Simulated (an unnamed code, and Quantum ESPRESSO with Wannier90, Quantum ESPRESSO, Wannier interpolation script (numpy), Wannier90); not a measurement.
# 1T TaS2 monolayer: Hall conductivities by two programs

The same cell of 1T TaS2 monolayer goes through two programs. Which numbers are robust?

Calculated with the unnamed code, and Quantum ESPRESSO with Wannier90; PBE, plane waves, spinors with spin–orbit coupling; Wannier interpolation.

### 1. The starting structure

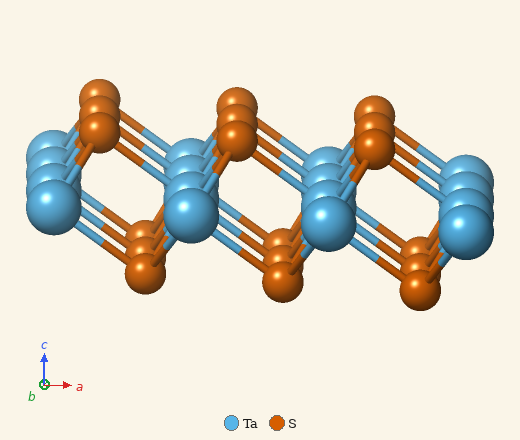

The starting structure, seen nearly edge on (tantalum blue, sulfur orange). 3×3×1 cells are drawn. Some periodic images of atoms are drawn too.

The cell holds 3 atoms: 1 Ta and 2 S. Its edges and angles: a = 3.773 Å, b = 3.773 Å, c = 16.170 Å, α = 90.0°, β = 90.0°, γ = 120.0°. own sheet built from covalent radii, 13 A of vacuum; start for a relaxation. Vacuum lies along c.

 

### 2. Coarse relaxation

The built sheet is only a guess, so atoms and in-plane cell are relaxed first, cheaply: no spin–orbit coupling and a coarse mesh. The height of the cell is held.

input.yaml reads:

```yaml
crystal:
  lattice:
    - [3.773, 0.0, 0.0]
    - [-1.8865, 3.267514, 0.0]
    - [0.0, 0.0, 16.17]
  atoms:
    - { symbol: Ta, position: [0.0, 0.0, 0.5] }
    - { symbol: S, position: [0.33333333, 0.66666667, 0.59813068] }
    - { symbol: S, position: [0.66666667, 0.33333333, 0.40186932] }
kpoints:
  mp_grid: { grid: [5, 5, 1] }
scf:
  occupations: { method: fermi_dirac, width: 0.05 }
  max_iter: 100
hamiltonian:
  xc: pbe
relax:
  adjacent_minimum: "off"
  f_tol: 0.05
  max_steps: 40
  cell: { fix: [c, alpha, beta] }
```

Command:

```console
dft run input.yaml --threads 4 --pin off --max-ram 10240MiB --backend cpu --events-out ev --progress --plain --runs-dir out
```

Numbers of over 12 decimals in the logs are rounded to 6 here.

The log of the run:

```text
Engine: dft, x86_64-unknown-linux-gnu
Pseudopotentials: kind: paw
Pseudopotential: Ta, paw, valence charge 13, recommended cutoff 420 eV (normal), Ta.paw
Pseudopotential: S, paw, valence charge 6, recommended cutoff 420 eV (normal), S.paw
Functional definition: PBE
  parameter kappa = 0.804
  parameter beta = 0.066725
  exchange = pbe_x(kappa = kappa, mu = beta*pi^2/3)
[...]
F+E_penalty+E_count = -11739.52692408 eV   max|allowed force component| = 5.926e-4 eV/Å   (the final SCF, on the basis selected at the relaxed cell)
  cell:  # Å, volume = 161.4732 Å³
    - [3.395704, 0, 0]
    - [-1.697852, 2.940766, 0]
    - [0, 0, 16.17]
  atoms:
    - { symbol: Ta, position: [0, 0, 0.5] }
    - { symbol: S, position: [0.333333, 0.666667, 0.593912] }
    - { symbol: S, position: [0.666667, 0.333333, 0.406088] }
[key lines of the parts left out:]
SCF converged after 5 iterations
Free energy (F): -11739.526924 eV
Fermi energy:    0.548208 eV
P = ⅓ Tr σ = -0.0035 GPa (-0.035 kbar)
```

Run time: 3.7 s. Hardware: 4 threads of Intel Xeon Platinum 8559C (Emerald Rapids), shared host; peak memory 0.49 GiB.

The steps of the relaxation:

| step | energy less that of the first step (eV) | largest force component (eV/Å) | pressure (GPa) | volume (Å³) |
| --- | --- | --- | --- | --- |
| 1 | 0.0000 | 2.3147 | -7.07 | 199.35 |
| 2 | -0.8639 | 0.0587 | -2.95 | 189.73 |
| 3 | -1.2157 | 0.4702 | -0.36 | 171.25 |
| 4 | -1.2796 | 0.2323 | 0.09 | 157.95 |
| 5 | -1.2919 | 0.0176 | -0.03 | 161.93 |
| 6 | -1.2921 | 0.0009 | 0.00 | 161.47 |
| 7* | -1.2912 | 0.0006 | 0.00 | 161.47 |

Relaxation steps marked * repeat the geometry before them on a plane-wave basis chosen anew for their cell, so energy and pressure can jump there.

The run keeps the 12 symmetry operations that it works with, so distortions that break them were not tested.

| cell as run | before | after | change |
| --- | --- | --- | --- |
| a (Å) | 3.773 | 3.396 | -10.0 % |
| b (Å) | 3.773 | 3.396 | -10.0 % |

The atoms that moved most (Å, along periodic axes as changes of fractional coordinates times the final cell, across vacuum about the mean position):

| atom | dx | dy | dz | length |
| --- | --- | --- | --- | --- |
| S2 | 0.000 | 0.000 | -0.068 | 0.068 |
| S3 | 0.000 | 0.000 | 0.068 | 0.068 |

Final coordinates:

```
Ta S
1.0
     3.39570    0.00000    0.00000
    -1.69785    2.94077    0.00000
     0.00000    0.00000   16.17000
Ta S
1 2
Direct
  0.00000 0.00000 0.50000
  0.33333 0.66667 0.59391
  0.66667 0.33333 0.40609
```

### 3. Relaxation

A finer mesh and a tighter force limit finish the relaxation; a new start also renews the basis for the changed cell.

input.yaml reads:

```yaml
crystal:
  lattice:
    - [3.3957041819, 0.0, 0.0]
    - [-1.697852091, 2.9407660853, 0.0]
    - [0.0, 0.0, 16.17]
  atoms:
    - { symbol: Ta, position: [0.0, 0.0, 0.5] }
    - { symbol: S, position: [0.3333333333, 0.6666666667, 0.5939117012] }
    - { symbol: S, position: [0.6666666667, 0.3333333333, 0.4060882988] }
kpoints:
  mp_grid: { grid: [8, 8, 1] }
scf:
  occupations: { method: fermi_dirac, width: 0.05 }
  max_iter: 100
hamiltonian:
  xc: pbe
relax:
  adjacent_minimum: "off"
  f_tol: 0.01
  max_steps: 60
  cell: { fix: [c, alpha, beta] }
```

The log of the run:

```text
[...]
Crystal: 3 atoms, lattice volume = 161.473 Å³
Basis set: ecut = 420 eV, 3163 PW (Γ), exchange–correlation on 48×48×240 points (8 copies of the dense FFT grid, shifted against one another)
Bands: 17, of which v1, the nominal top of the filled ones, is band 13 counted from 1 (12 counted from 0)
Symmetry: 12 space group operations
[...]
k-points: 10 of 64
[...]
-0.000000       0.000000       0.010354
  P = ⅓ Tr σ = -0.0215 GPa (-0.215 kbar)
--- Relaxed structure (3 steps of the walk, 2 accepted, 1 SCFs on fresh bases) ---
[...]
cell:  # Å, volume = 160.1911 Å³
    - [3.382197, 2.8752811499394467e-11, 0]
    - [-1.691098, 2.929068, 0]
    - [0, 0, 16.17]
  atoms:
    - { symbol: Ta, position: [0, 0, 0.5] }
    - { symbol: S, position: [0.333333, 0.666667, 0.594752] }
    - { symbol: S, position: [0.666667, 0.333333, 0.405248] }
[key lines of the parts left out:]
SCF converged after 4 iterations
Free energy (F): -11739.477818 eV
Fermi energy:    0.497541 eV
```

Wall time 1.6 s (4 threads); peak memory 0.48 GiB; 4.8 s of CPU time.

Step by step:

| step | energy less that of the first step (eV) | largest force component (eV/Å) | pressure (GPa) | volume (Å³) |
| --- | --- | --- | --- | --- |
| 1 | 0.0000 | 0.1192 | 0.02 | 161.47 |
| 2 | -0.0001 | 0.1524 | -0.12 | 158.85 |
| 3 | -0.0025 | 0.0034 | -0.02 | 160.19 |
| 4* | -0.0024 | 0.0034 | -0.02 | 160.19 |

Relaxation steps marked * repeat the geometry before them on a plane-wave basis chosen anew for their cell, so energy and pressure can jump there. Relaxation step 2 was tried and not accepted.

The run keeps the 12 symmetry operations that it works with, so distortions that break them were not tested.

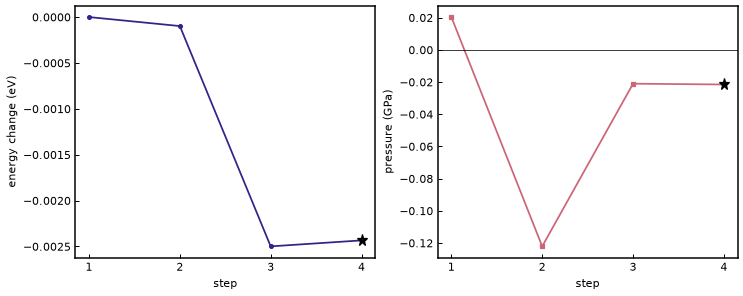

Energy and pressure along the relaxation. Stars mark steps on a basis chosen anew.

| cell as run | before | after | change |
| --- | --- | --- | --- |
| a (Å) | 3.396 | 3.382 | -0.4 % |
| b (Å) | 3.396 | 3.382 | -0.4 % |

The atoms that moved most (Å, along periodic axes as changes of fractional coordinates times the final cell, across vacuum about the mean position):

| atom | dx | dy | dz | length |
| --- | --- | --- | --- | --- |
| S2 | 0.000 | 0.000 | 0.014 | 0.014 |
| S3 | 0.000 | 0.000 | -0.014 | 0.014 |

The relaxed structure:

```xyz
3
Lattice="3.3822 0.0000 0.0000 -1.6911 2.9291 0.0000 0.0000 0.0000 16.1700" Properties=species:S:1:pos:R:3
Ta    0.0000    0.0000    8.0850
S     0.0000    1.9527    9.6171
S     1.6911    0.9764    6.5529
```

### 4. The state with spin–orbit coupling, the unnamed code

A spin Hall current needs spin–orbit coupling here, so the states are spinors from the start. The run fixes the density and the energy scale for the windows of the Wannier step. A path through the zone is solved too, as a test for the model.

input.yaml reads:

```yaml
crystal:
  lattice:
    - [3.3821965332, 0.0, 0.0]
    - [-1.6910982666, 2.9290681184, 0.0]
    - [0.0, 0.0, 16.17]
  atoms:
    - { symbol: Ta, position: [0.0, 0.0, 0.5] }
    - { symbol: S, position: [0.3333333333, 0.6666666667, 0.594752144] }
    - { symbol: S, position: [0.6666666667, 0.3333333333, 0.405247856] }
kpoints:
  mp_grid: { grid: [7, 7, 1] }
  band_path:
    path:
      - [0.0, 0.0, 0.0]
      - [0.5, 0.0, 0.0]
      - [0.3333333333, 0.3333333333, 0.0]
      - [0.0, 0.0, 0.0]
    npoints: 15
scf:
  occupations: { method: fermi_dirac, width: 0.05 }
  n_extra_bands: 13
  max_iter: 120
  mixing: { preconditioner: kerker_dos }
hamiltonian:
  xc: pbe
magnetization:
  noncollinear: true
  spin_orbit: true
output:
  write_bands: true
  eigenvalues: true
checkpoint:
  write: ck
```

The log of the run:

```text
[...]
non-collinear run that drives no moment, with spin-orbit: no starting moment large enough to seed its density (crystal.atoms[].spin), no starting occupations that ask for one, no magnetisation constraint and no magnetic field, so the semilocal B_xc is pinned to zero
Crystal: 3 atoms, lattice volume = 160.191 Å³
Basis set: ecut = 420 eV, 3163 PW (Γ)
[...]
k-point 0: bands = [... 21 lower, -0.3102, -0.1779, -0.1779, 0.5724, 0.5724, 0.6604, 0.6604, 1.0838, ... 9 higher]
  k-point 1: bands = [... 21 lower, -1.5471, -1.0044, -1.0044, 0.5363, 0.5363, 1.4481, 1.4481, 1.6906, ... 9 higher]
  k-point 2: bands = [... 21 lower, -1.7534, -1.4802, -1.4802, -0.1000, -0.1000, 2.2131, 2.2131, 2.4670, ... 9 higher]
  k-point 7: bands = [... 21 lower, -3.0759, -2.5715, -2.5715, 1.5410, 1.5410, 1.8417, 1.8417, 2.9101, ... 9 higher]
[key lines of the parts left out:]
SCF converged after 15 iterations
Magnetization: |M| = 0.0000 μB,  M = (+0.0000, +0.0000, +0.0000) μB
Free energy (F): -11762.018252 eV
Fermi energy:    0.553489 eV
```

The job ended after 6.8 s (4 threads; peak memory 0.8 GiB).

This step gave:

- Fermi energy: 0.5535 eV

The run, held to time reversal, converged; its Fermi energy lies at 0.55 eV on this program's zero.

### 5. Topological invariants

The run restarts from the converged density, follows the filled states over planes of the zone, and reads parities where the symmetry of the state allows it.

input.yaml, the sections that differ from step 4:

```yaml
kpoints:
  mp_grid: { grid: [7, 7, 1] }
checkpoint:
  read: ck
output:
  topological_invariants: true
# crystal, scf, hamiltonian, magnetization: as in step 4
```

The log of the run:

```text
[...]
Crystal: 3 atoms, lattice volume = 160.191 Å³
Basis set: ecut = 420 eV, 3163 PW (Γ)
Bands: 38, of which v1, the nominal top of the filled ones, is band 25 counted from 1 (24 counted from 0)
Symmetry: 12 space group operations + 12 with time reversal
[...]
k-points: 8 of 49
[...]
smallest gap kept 0 eV, known to 2.5e-4 eV, at k = (0.4286, 0.4286, 0.0000) in reciprocal vectors, cells: 16
  smallest direct gap kept (no minimum is searched for): 0 eV, known to 2.5e-4 eV, at k = (0.0000, 0.0000, 0.0000) in reciprocal vectors
  plane       ν
  k3 = 0      –   in a cell that reaches it, or an image of one, bands 25 and 26 touch: smallest gap kept 0 eV, known to 2.5e-4 eV, at k = (0.0000, 0.0000, 0.0000) in reciprocal vectors
[key lines of the parts left out:]
Converged-ψ floor refinement (derivative, response, wavefunction or occupation consumer): ⟨swp⟩=6.8  Hψ=1364  notcnv=0
SCF converged after 3 iterations
Magnetization: |M| = 0.0000 μB,  M = (+0.0000, +0.0000, +0.0000) μB
Free energy (F): -11762.018252 eV
Fermi energy:    0.553490 eV
```

It took 2.2 s on 4 threads; peak memory 0.77 GiB; 7.2 s of CPU time.

Planes of the zone:

| normal | place | result |
| --- | --- | --- |
| b3 | centre | bands touch or are unresolved |

With an odd number of electrons, Kramers partners tie the last filled band to the next, so the system conducts and no index is defined.

### 6. The Wannier set

The dense sums are done on a tight-binding model made from this coarse mesh. The frozen window covers the Fermi energy, where the model has to be best; the outer window reaches high to give the trial orbitals states to project on.

Trial orbitals: Ta 6s, Ta 5d, S 3s and S 3p (28 spinor functions). The windows are counted from the Fermi energy of the run before: outer to 11.6 eV above it, frozen to 3.0 eV.

Changes to input.yaml since step 5:

```diff
@@ -24,2 +24,18 @@
 output:
-  topological_invariants: true
+  wannier:
+    kmesh: [5, 5, 1]
+    projections:
+      - { species: Ta, l: s, shell: 6 }
+      - { species: Ta, l: d, shell: 5 }
+      - { species: S, l: s, shell: 3 }
+      - { species: S, l: p, shell: 3 }
+    seedname: w
+    disentanglement:
+      window: [-14.26, 12.12]
+      frozen_window: [-14.26, 3.55]
+      conv_tol: 1.0e-07
+      mix: 1.0
+    minimise: true
+    conv_tol: 1.0e-05
+    max_iter: 1500
+    write_tb: true
```

The log of the run:

```text
[...]
Crystal: 3 atoms, lattice volume = 160.191 Å³
Basis set: ecut = 420 eV, 3163 PW (Γ)
Bands: 38, of which v1, the nominal top of the filled ones, is band 25 counted from 1 (24 counted from 0)
Symmetry: 12 space group operations + 12 with time reversal
[...]
k-points: 8 of 49
Projection manifold: j_resolved (fully-relativistic pseudo-atomic orbitals)
[...]
WARN: <dir> 456 periodic images of 456 elements of H(R) lie 4.88e-4 to 1.95e-3 Å beyond their element's nearest image, near the 9.77e-4 Å window within which an element is shared among its images; whether they share it moves the interpolated H(k) by 1.0e-1 eV (Frobenius norm, root mean square over the Brillouin zone); at the model's own mesh points H(k) does not change
[key lines of the parts left out:]
SCF converged after 3 iterations
Magnetization: |M| = 0.0000 μB,  M = (+0.0000, +0.0000, +0.0000) μB
Free energy (F): -11762.018252 eV
Fermi energy:    0.553490 eV
```

Run time: 6.9 s. Hardware: 4 threads; peak memory 0.78 GiB; 24 s of CPU time.

Numbers from this step:

| Item | Value |
| --- | --- |
| gauge-invariant spread | 38.00 Å² |
| total spread | 43.72 Å² |
| line searches of the spread | 47 |
| subspace iterations | 31 |

The run warns that some states missed the solver's threshold; the test on the path below shows whether that reached the model.

### 7. Sums over the zone

Now the model is summed over the zone. Several meshes show the convergence; the finer ones use the symmetry of the state to skip equivalent points.

A script picks the subspace from the projections, lowers the spread by a short descent, and takes spin and orbital operators from the orthonormalised projections. Pairs of states closer than 0.02 eV are damped in the spin and orbital sums (the key broadening serves the optics alone). Meshes are rounded to multiples of the Wannier mesh, and the results are averaged over the point group, which imposes its zeros and equalities. The tops of the windows are set anew from the energies on the Wannier mesh. The cell holds 16.2 Å along the normal, vacuum included. Logs give S/cm of that cell; tables and results give the sheet's conductance, and components with a current or field along the normal have no meaning.

berry.in reads:

```
seed = w
model = projections
fermi_energy = 0.55349
temperature = 100
threads = 4
electrons = 17
meshes = 55 55 1  120 120 1  180 180 1
reduce_mesh = true
outer_window = -14.26 11.61
frozen_window = -14.26 3.55
subspace_iterations = 15
spread_steps = 150
start = atomic
broadening = 0.05
bands_file = bands.tsv
path = 0 0 0  0.5 -0 0  0.33333333 0.33333333 -0  0 0 0
check_window = 1.5
```

Command:

```console
python berry.py berry.in
```

The log of the run:

```text
Wannier interpolation of Berry-phase quantities

 bands 58, functions 28, k-points 25 (5 5 1), neighbours 8
 states in the outer window: 44 to 48; frozen: 22 to 22
 subspace: Omega_I = 38.8653 A^2 after 15 iterations; least singular value of the projections 3.32e-01; spread descent 150 steps; share on the trial orbitals 0.9864
 total spread 45.1966 A^2
   n      centre (A)                     spread (A^2)
   1    0.0000   -0.0001    8.0850     2.4560
   2   -0.0001    0.0003    8.0849     2.4555
   3    0.0001    0.0001    8.0850     2.9252
   4    0.0001   -0.0002    8.0850     2.9251
   5    0.0000    0.0000    8.0850     1.6671
   6   -0.0001    0.0001    8.0849     1.6672
[...]
sums are averaged over 24 operations of the point group (12 with time reversal)
 Fermi level of the model for 17 electrons at 100 K: 0.5516 eV (-2 meV from the typed one)

 bands on the path within 1.5 eV of the Fermi level: miss against the run's own, r.m.s. 27.0 meV, largest 120 meV (378 levels)
 model ready after 3 s

 anomalous Hall conductivity at the Fermi level (S/cm)
   mesh            T = 0: yz          zx          xy    |  T: yz          zx          xy       seconds   points summed
   55   55    1          0.0         0.0         0.0  |         0.0         0.0         0.0       1.2      3025
  120  120    1          0.0         0.0         0.0  |         0.0         0.0         0.0       0.6      1525
  180  180    1          0.0         0.0         0.0  |         0.0         0.0         0.0       1.2      3175
 mesh 55 55 1: spin Hall z:xy x:yz y:zx     -29.3     -10.4     -12.8; orbital      -1.4      89.5      26.2; Nernst   0.000   0.000   0.000
 mesh 120 120 1: spin Hall z:xy x:yz y:zx     -25.8     -10.0     -13.0; orbital      -4.0      90.0      25.9; Nernst   0.000   0.000   0.000
 mesh 180 180 1: spin Hall z:xy x:yz y:zx     -26.4     -10.0     -13.0; orbital      -4.1      90.0      26.7; Nernst   0.000   0.000   0.000
 largest part removed by the averaging on the shifted mesh 55 55 1 (noise of model and mesh): ahc 0, shc 26, ohc 9

 at the Fermi level, T = 100 K: states below 17.001, density of states 1.482 /eV a cell
[...]
plasma energies xx yy zz (eV):    3.359    3.359    0.000
[...]
spin Hall conductivity ((hbar/e) S/cm); rows current, columns field
   x        -8.4        0.0        0.0
             0.0        8.4      -10.0
             0.0       13.0        0.0
   y         0.0        8.4       10.0
             8.4        0.0        0.0
           -13.0        0.0        0.0
   z         0.0      -26.4        0.0
            26.4        0.0        0.0
             0.0        0.0        0.0
 orbital (atom-centred) Hall conductivity ((hbar/e) S/cm); rows current, columns field
   x      -123.4        0.0        0.0
             0.0      123.4       90.0
             0.0      -26.7        0.0
   y         0.0      123.4      -90.0
           123.4        0.0        0.0
            26.7        0.0        0.0
   z         0.0       -4.1        0.0
             4.1        0.0        0.0
             0.0        0.0        0.0
[...]
done after 6 s
```

Run time: 6.3 s. Hardware: 4 threads; peak memory 0.12 GiB.

The model follows the run's bands within 1.5 eV of the Fermi energy to 27 meV r.m.s. and 120 meV at worst, inside the 50 and 400 meV that were set as limits.

On the meshes from coarse to fine the spin Hall component z:xy at 100 K reads -0.122, -0.108 and -0.110 (hbar/e) e²/h. The value is small, and the last step changes it by about 0.003.

T = 100 K, mesh [180, 180, 1]. Spin Hall conductivity, z:xy against shift of the Fermi energy, zero at the neutral filling:

| shift of the Fermi energy (eV) | spin Hall conductivity, z:xy ((hbar/e) e²/h) |
| --- | --- |
| -1.50 | 0.17 |
| -1.25 | 0.194 |
| -1.00 | 0.27 |
| -0.75 | -0.071 |
| -0.50 | -0.093 |
| -0.25 | -0.078 |
| 0.00 | -0.110 |
| 0.25 | -0.098 |
| 0.50 | -0.15 |
| 0.75 | -0.323 |
| 1.00 | -0.355 |
| 1.25 | -0.279 |
| 1.50 | 0.051 |

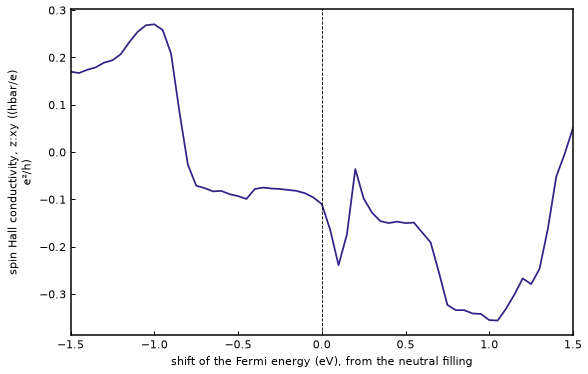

Spin Hall conductivity, z:xy, plotted against shift of the Fermi energy.

[end of part 1 of 2]

[Logs and program files are shortened in this print: banners, set-up blocks, solver, clock and traceback lines can be left out without a mark of their own.]

[Logs are printed without paths, hosts, clocks, repeated set-up lines and the standing remarks that a program may print on its own settings, such as how far it seeks lower states.]

[Hosts, paths, dates, database ids (printed as entryN), source tags and the programs' standing remarks are cut or masked in the printed files.]

[Where a cell is said to come from a database of computed structures, the database is the Materials Project.]

[Lattice constants of own cells that a recipe calls measured were typed without a cited source.]

[This study's Quantum ESPRESSO runs used version 7.5.]
